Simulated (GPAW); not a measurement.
# In2STe monolayer: simulated STM images

Wanted: filled- and empty-state images of In2STe monolayer, with its work function.

Program: GPAW 26.7.0. Level of theory: GPAW, PAW setups; layer in a repeated cell with vacuum, relaxation of atoms and in-plane cell, in the first sound run; inputs show where later runs differ. Results are calculated unless marked as measured.

## (1) Set-up

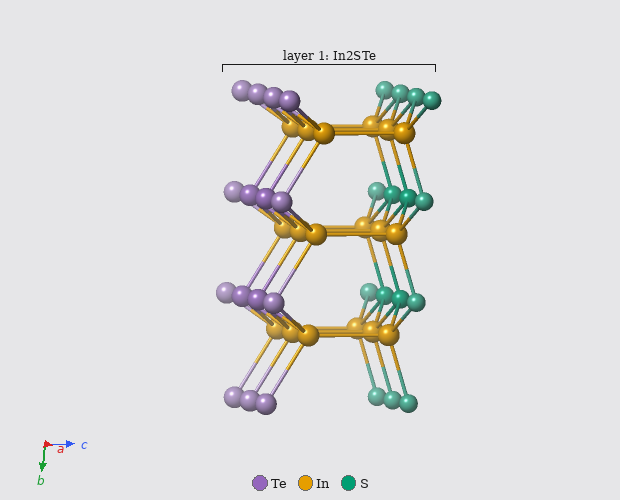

Start, viewed from the side, with the c axis across the page; tellurium purple, indium orange, sulfur teal. 2×2×1 cells are drawn. Some periodic images of atoms are drawn too.

The cell holds 4 atoms: 1 Te, 2 In and 1 S. Its edges and angles: a = 4.157 Å, b = 4.157 Å, c = 23.038 Å, α = 90.0°, β = 90.0°, γ = 120.0°. Vacuum lies along c.

## (2) Relaxation

The atoms are relaxed first, since the surface dipole, and with it the work function, follows the positions of the outer layers.

The input, run.py:

```python
import json
import numpy as np
from ase import Atoms
from ase.filters import FrechetCellFilter
from ase.optimize import BFGS
from gpaw import GPAW, PW

slab = Atoms(
    ['Te', 'In', 'In', 'S'],
    positions=[
        [-0.00000, 2.40028, 9.00000],
        [0.00000, 0.00000, 10.49919],
        [0.00000, 0.00000, 13.33919],
        [-0.00000, 2.40028, 14.03824]],
    cell=[[4.1574, 0.0, 0.0], [-2.0787, 3.60041, 0.0], [0.0, 0.0, 23.0382]],
    pbc=[True, True, True])

slab.calc = GPAW(mode=PW(600), xc='PBE', kpts={'size': (9, 9, 1), 'gamma': True},
                 occupations={'name': 'fermi-dirac', 'width': 0.05}, nbands='160%',
                 convergence={'density': 1e-05}, maxiter=200,
                 symmetry={'tolerance': 1e-3}, txt='slab.txt')
result = {}
# The in-plane cell is free; stress needs a cell that repeats along all three vectors
path = []
opt = BFGS(FrechetCellFilter(slab, mask=[1, 1, 0, 0, 0, 1]), maxstep=0.2)
opt.attach(lambda: path.append((slab.get_potential_energy(), slab.positions.tolist(), slab.get_forces().tolist())))
result['relaxed'] = bool(opt.run(fmax=0.02, steps=45))
result['path'] = path
result['cell'] = slab.cell.tolist()
print('in-plane lattice', slab.cell.cellpar().round(4)[[0, 1, 5]])
energy = slab.get_potential_energy()
fermi = slab.calc.get_fermi_level()
v = slab.calc.get_electrostatic_potential().mean((0, 1)) - fermi
n = slab.calc.get_pseudo_density().mean((0, 1))
L = slab.cell[2, 2]
z = np.arange(len(v)) * L / len(v)
low, high = slab.positions[:, 2].min(), slab.positions[:, 2].max()
below, above = np.interp([low - 6.8, high + 6.8], z, v)
slopes = [np.interp(x, z, np.gradient(v, z)) for x in (low - 6.8, high + 6.8)]
eps = np.array([[slab.calc.get_eigenvalues(k, s) for k in range(len(slab.calc.get_ibz_k_points()))]
                for s in range(slab.calc.get_number_of_spins())]) - fermi
top, bottom = eps[eps < 0].max(), eps[eps > 0].min()
dipole = slab.get_dipole_moment()[2]
print(f'energy {energy:.4f} eV, Fermi level {fermi:.4f} eV, dipole {dipole:.5f} e A')
print(f'potential 6.8 A off the faces, from the Fermi level: lower {below:.4f} eV, upper {above:.4f} eV')
print(f'slope of the potential there: lower {slopes[0]:.5f}, upper {slopes[1]:.5f} eV/A')
print(f'nearest levels on the mesh: {top:.4f} and {bottom:.4f} eV')
print('magnetic moment', round(slab.get_magnetic_moment(), 3))
result.update(energy=energy, fermi=fermi, dipole=dipole, below=below, above=above, slopes=slopes, edges=[top, bottom],
              z=z.tolist(), v=v.tolist(), n=n.tolist(), positions=slab.positions.tolist(),
              forces=slab.get_forces(apply_constraint=False).tolist(), moments=slab.get_magnetic_moments().tolist())
json.dump(result, open('result.json', 'w'))
```

Started as:

```
$ OMP_NUM_THREADS=1 OPENBLAS_NUM_THREADS=1 python run.py
```

Output:

```text
Step          Energy          fmax
BFGS:    0      -14.238630        1.234035
BFGS:    1      -14.288746        1.096029
BFGS:    2      -14.423628        0.608119
BFGS:    3      -14.430573        0.452802
BFGS:    4      -14.442723        0.230246
BFGS:    5      -14.446016        0.242750
BFGS:    6      -14.448587        0.269469
BFGS:    7      -14.452932        0.256330
BFGS:    8      -14.458770        0.174872
BFGS:    9      -14.463166        0.093495
BFGS:   10      -14.464453        0.060023
BFGS:   11      -14.464691        0.052893
BFGS:   12      -14.464920        0.055900
BFGS:   13      -14.465192        0.042317
BFGS:   14      -14.465347        0.020402
BFGS:   15      -14.465382        0.005110
in-plane lattice [  4.146   4.146 120.   ]
energy -14.4654 eV, Fermi level -1.5199 eV, dipole -0.06138 e A
potential 6.8 A off the faces, from the Fermi level: lower 4.9361 eV, upper 5.0678 eV
slope of the potential there: lower -0.03223, upper -0.03227 eV/A
nearest levels on the mesh: -0.4670 and 0.4285 eV
magnetic moment 0.0
```

It took 22 min on 1 thread of Arm Neoverse V1, shared host; peak memory 0.64 GiB.

This step gave:

```
dipole along the normal                    : -0.06138 e·Å
levels nearest the Fermi level on the mesh : -0.4670, 0.4285 eV from the Fermi level
```

The electrostatic potential energy of an electron (without an applied field's), less the Fermi level, planar mean oscillates, so the rows of the table below give means over windows of 2.5 Å about each position, cut where the curve ends. Its maxima inside the range that stand out by 2 % of the span (Å: eV): 9.7: -5.49, 11.9: 2.37, 13.8: -8.86. Its minima: 9.0: -14.3, 10.4: -11.8, 13.3: -12.2, 14.2: -11.8.

The electrostatic potential energy of an electron (without an applied field's), less the Fermi level, planar mean by z; means over each step:

| z (Å) | electrostatic potential energy of an electron (without an applied field's), less the Fermi level, planar mean (eV) |
| --- | --- |
| 0.0 | 4.98 |
| 2.5 | 4.92 |
| 5.0 | 4.84 |
| 7.5 | 1.37 |
| 10.0 | -8.52 |
| 12.5 | -3.57 |
| 15.0 | -1.41 |
| 17.5 | 5.17 |
| 20.0 | 5.10 |
| 22.5 | 5.03 |

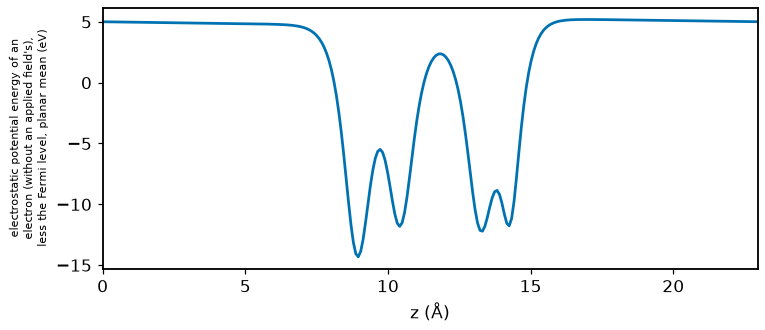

Electrostatic potential energy of an electron (without an applied field's), less the Fermi level, planar mean against z.

The pseudo valence density, planar mean oscillates, so the rows of the table below give means over windows of 1 Å about each position, cut where the curve ends. Its maxima inside the range that stand out by 2 % of the span (Å: e/Å³): 8.4: 0.221, 10.4: 0.932, 13.3: 0.955. Its minima: 8.9: 0.0951, 11.8: 0.0731.

Table of pseudo valence density, planar mean by z; means over each step:

| z (Å) | pseudo valence density, planar mean (e/Å³) |
| --- | --- |
| 5 | 5.0e-5 |
| 6 | 8.1e-4 |
| 7 | 0.0132 |
| 8 | 0.133 |
| 9 | 0.186 |
| 10 | 0.563 |
| 11 | 0.354 |
| 12 | 0.0947 |
| 13 | 0.610 |
| 14 | 0.423 |
| 15 | 0.161 |
| 16 | 0.0136 |
| 17 | 6.7e-4 |
| 18 | 3.6e-5 |

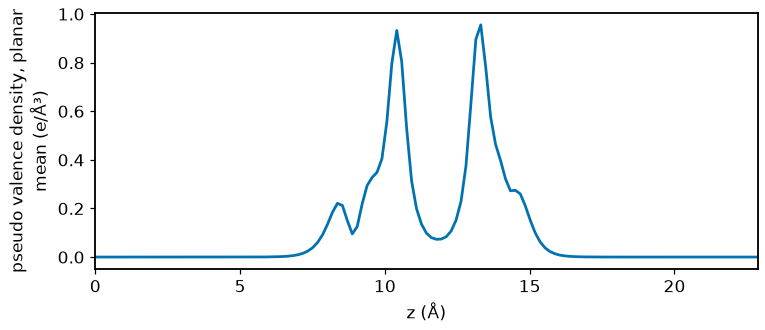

Pseudo valence density, planar mean, plotted against z.

The relaxation lowered the energy of the cell by 0.227 eV (energies extrapolated to zero smearing; the optimiser's log prints free energies). The largest force left on a free atom is 0.0051 eV/Å.

## (3) The slab's potential

The work function is the vacuum plateau of the electrostatic potential less the Fermi level; a dipole layer lets the two faces have plateaus of their own.

This step: GPAW, PAW setups; slab in vacuum (GPAW 26.7.0).

The cell differs from the one that the last finished run ended in (c 23.038 → 23.354 Å).

The input, run.py:

```python
import json
import numpy as np
from ase import Atoms
from ase.dft.stm import STM
from gpaw import GPAW, PW

slab = Atoms(
    ['Te', 'In', 'In', 'S'],
    positions=[
        [-0.00000, 2.39367, 9.00000],
        [-0.00000, 0.00000, 10.49765],
        [-0.00000, -0.00000, 13.31321],
        [-0.00000, 2.39367, 14.35413]],
    cell=[[4.14596, 0.0, 0.0], [-2.07298, 3.5905, 0.0], [0.0, 0.0, 23.3541]],
    pbc=[True, True, False])

slab.calc = GPAW(mode=PW(400), xc='PBE', kpts={'size': (9, 9, 1), 'gamma': True},
                 occupations={'name': 'fermi-dirac', 'width': 0.05}, nbands='160%',
                 convergence={'density': 1e-05}, maxiter=200,
                 poissonsolver={'dipolelayer': 'xy'},
                 symmetry={'tolerance': 1e-3}, txt='slab.txt')
result = {}
energy = slab.get_potential_energy()
fermi = slab.calc.get_fermi_level()
v = slab.calc.get_electrostatic_potential().mean((0, 1)) - fermi
n = slab.calc.get_pseudo_density().mean((0, 1))
L = slab.cell[2, 2]
z = np.arange(len(v)) * L / len(v)
low, high = slab.positions[:, 2].min(), slab.positions[:, 2].max()
below, above = np.interp([low - 6.8, high + 6.8], z, v)
slopes = [np.interp(x, z, np.gradient(v, z)) for x in (low - 6.8, high + 6.8)]
eps = np.array([[slab.calc.get_eigenvalues(k, s) for k in range(len(slab.calc.get_ibz_k_points()))]
                for s in range(slab.calc.get_number_of_spins())]) - fermi
top, bottom = eps[eps < 0].max(), eps[eps > 0].min()
dipole = slab.get_dipole_moment()[2]
print(f'energy {energy:.4f} eV, Fermi level {fermi:.4f} eV, dipole {dipole:.5f} e A')
print(f'potential 6.8 A off the faces, from the Fermi level: lower {below:.4f} eV, upper {above:.4f} eV')
print(f'slope of the potential there: lower {slopes[0]:.5f}, upper {slopes[1]:.5f} eV/A')
print(f'nearest levels on the mesh: {top:.4f} and {bottom:.4f} eV')
print('magnetic moment', round(slab.get_magnetic_moment(), 3))
result.update(energy=energy, fermi=fermi, dipole=dipole, below=below, above=above, slopes=slopes, edges=[top, bottom],
              z=z.tolist(), v=v.tolist(), n=n.tolist(), positions=slab.positions.tolist(),
              forces=slab.get_forces(apply_constraint=False).tolist(), moments=slab.get_magnetic_moments().tolist())

# Images need the states of the whole zone, up to time reversal
slab.calc = slab.calc.fixed_density(symmetry={'point_group': False}, txt='states.txt', nbands='250%',
                                    convergence={'bands': 'CBM+1.8'})
stm = STM(slab)
result['stm'] = []
for bias in [-2.0, -1.0, 1.5]:
    height = high + 3.0
    current = stm.get_averaged_current(bias, height)
    x, y, h = stm.scan(bias, current)
    i, f = divmod(height / L * stm.ldos.shape[2], 1)
    I = abs((1 - f) * stm.ldos[:, :, int(i)] + f * stm.ldos[:, :, int(i) + 1])
    print(f'bias {bias} V: mean current at 3.0 A {current:.4e}, corrugation {np.ptp(h):.4f} A')
    result['stm'].append(dict(bias=bias, current=current, h=(h - high).tolist(), I=I.tolist()))
json.dump(result, open('result.json', 'w'))
```

Output:

```text
energy -14.1538 eV, Fermi level -1.5735 eV, dipole -0.04210 e A
potential 6.8 A off the faces, from the Fermi level: lower 4.7569 eV, upper 5.2661 eV
slope of the potential there: lower -0.00002, upper 0.00002 eV/A
nearest levels on the mesh: -0.4684 and 0.4300 eV
magnetic moment 0.0
bias -2.0 V: mean current at 3.0 A 3.7608e-05, corrugation 0.6755 A
bias -1.0 V: mean current at 3.0 A 2.8492e-05, corrugation 0.6171 A
bias 1.5 V: mean current at 3.0 A 4.0450e-05, corrugation 0.2965 A
```

The job ended after 2.9 min (1 thread; peak memory 0.56 GiB).

This step gave:

* dipole along the normal: -0.04210 e·Å
* levels nearest the Fermi level on the mesh: -0.4684, 0.4300 eV from the Fermi level
* upper work function: 5.266 eV
* lower work function: 4.757 eV
* corrugation -2: 0.6755 Å
* corrugation -1: 0.6171 Å
* corrugation 1.5: 0.2965 Å
* upper ionisation energy: 5.735 eV

The electrostatic potential energy of an electron (without an applied field's), less the Fermi level, planar mean oscillates, so the rows of the table below give means over windows of 1 Å about each position, cut where the curve ends. Its maxima inside the range that stand out by 2 % of the span (Å: eV): 9.8: -5.56, 11.9: 2.38, 13.8: -8.88. Its minima: 9.0: -14.2, 10.5: -11.8, 13.3: -12.1, 14.3: -11.7.

The electrostatic potential energy of an electron (without an applied field's), less the Fermi level, planar mean by z; means over each step:

| z (Å) | electrostatic potential energy of an electron (without an applied field's), less the Fermi level, planar mean (eV) |
| --- | --- |
| 0 | 4.85 |
| 1 | 4.76 |
| 2 | 4.76 |
| 3 | 4.76 |
| 4 | 4.76 |
| 5 | 4.76 |
| 6 | 4.74 |
| 7 | 4.51 |
| 8 | 0.951 |
| 9 | -11.2 |
| 10 | -7.96 |
| 11 | -4.98 |
| 12 | 1.69 |
| 13 | -7.45 |
| 14 | -10.2 |
| 15 | -0.517 |
| 16 | 4.94 |
| 17 | 5.25 |
| 18 | 5.27 |
| 19 | 5.27 |
| 20 | 5.27 |
| 21 | 5.27 |
| 22 | 5.27 |
| 23 | 5.23 |

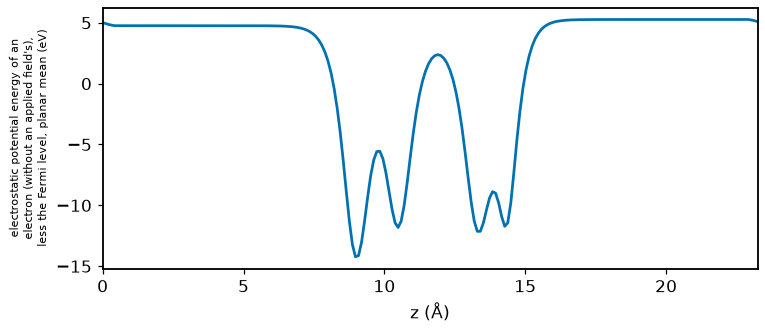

Electrostatic potential energy of an electron (without an applied field's), less the Fermi level, planar mean against z.

The pseudo valence density, planar mean oscillates, so the rows of the table below give means over windows of 2.5 Å about each position, cut where the curve ends. Its maxima inside the range that stand out by 2 % of the span (Å: e/Å³): 8.4: 0.221, 10.4: 0.877, 13.4: 0.942. Its minima: 9.1: 0.112, 11.9: 0.0726.

Table of pseudo valence density, planar mean by z; means over each step:

| z (Å) | pseudo valence density, planar mean (e/Å³) |
| --- | --- |
| 2.5 | 0 |
| 5.0 | 1.4e-4 |
| 7.5 | 0.0713 |
| 10.0 | 0.413 |
| 12.5 | 0.342 |
| 15.0 | 0.194 |
| 17.5 | 7.4e-4 |
| 20.0 | 0 |

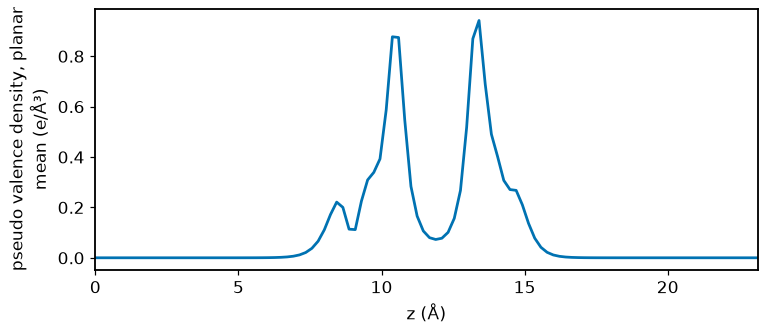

Pseudo valence density, planar mean against z.

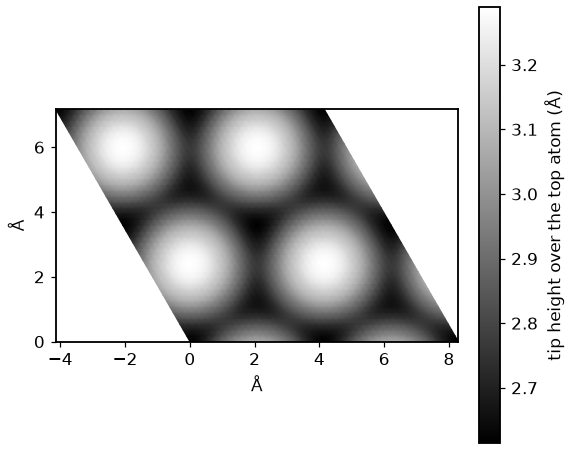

Tip height over the top atom over a1 and a2. Sample bias -2 V, constant current at the mean current 3.0 Å over the top atom. The cell is repeated, with its origin at the lower left corner.

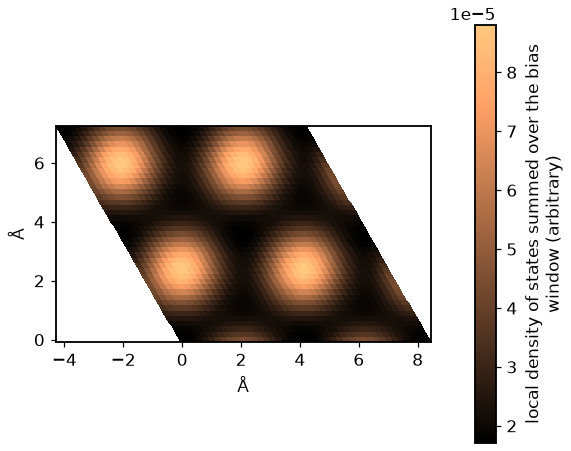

Local density of states summed over the bias window over a1 and a2. Sample bias -2 V, constant height 3.0 Å over the top atom. The cell is repeated, with its origin at the lower left corner.

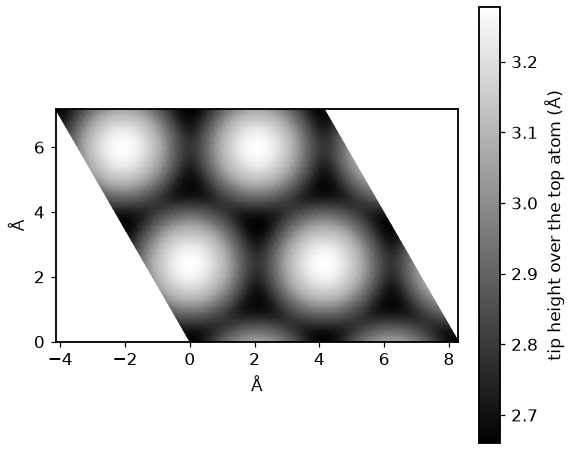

Tip height over the top atom over a1 and a2. Sample bias -1 V, constant current at the mean current 3.0 Å over the top atom. The cell is repeated, with its origin at the lower left corner.

(Continued in part 2 of 2.)

[Logs are printed without paths, hosts, clocks, repeated set-up lines and the standing remarks that a program may print on its own settings, such as how far it seeks lower states.]

[Hosts, paths, dates, database ids (printed as entryN), source tags and the programs' standing remarks are cut or masked in the printed files.]
